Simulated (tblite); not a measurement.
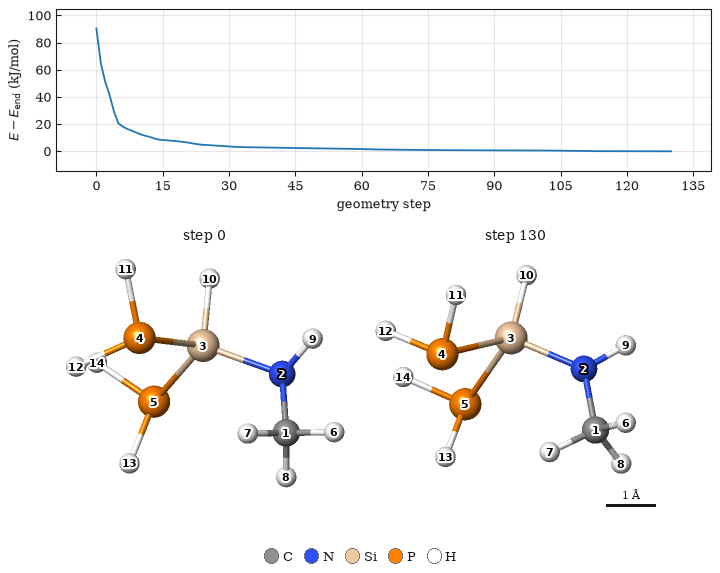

First and last geometry of a relaxation of CH₉NP₂Si (charge +1, multiplicity 2), with the history of the run. Style: ball-and-stick. Shown from a free direction.

Level of theory: GFN2-xTB geometry optimisation, gas phase in tblite. 

Read the history and describe the run.

It converged. The atom that moves furthest after the best rigid fit is H12 (0.82 Å). By element the largest moves are H 0.82 Å, P 0.38 Å, N 0.26 Å, Si 0.17 Å, C 0.10 Å. Among the contacts that change: Si3–P5 2.213 → 2.315 Å, P4–H11 1.462 → 1.393 Å, Si3–P4 2.231 → 2.292 Å, N2–Si3 1.764 → 1.706 Å. Bond angles that change, for instance: P4–Si3–H10 105.7° → 125.7°, Si3–P4–H11 108.3° → 95.2°, H13–P5–H14 106.6° → 94.0°. The energy falls by 90.5 kJ/mol in 130 geometry steps. Cost: 3 s on 1 thread of AMD EPYC, on a shared host.

```
step  E − E(0), kJ/mol
   0              0.00
   1            -25.57
   2            -39.39
   3            -49.21
   4            -61.55
   5            -70.00
   6            -72.33
   7            -74.03
   8            -75.35
   9            -76.73
  10            -77.99
  16            -82.40
  23            -85.32
  29            -86.66
  35            -87.51
  42            -87.90
  48            -88.23
  54            -88.51
  61            -88.90
  67            -89.27
  73            -89.47
  79            -89.62
  86            -89.74
  92            -89.79
  98            -89.85
 105            -90.07
 111            -90.26
 117            -90.39
 124            -90.45
 130            -90.48
```
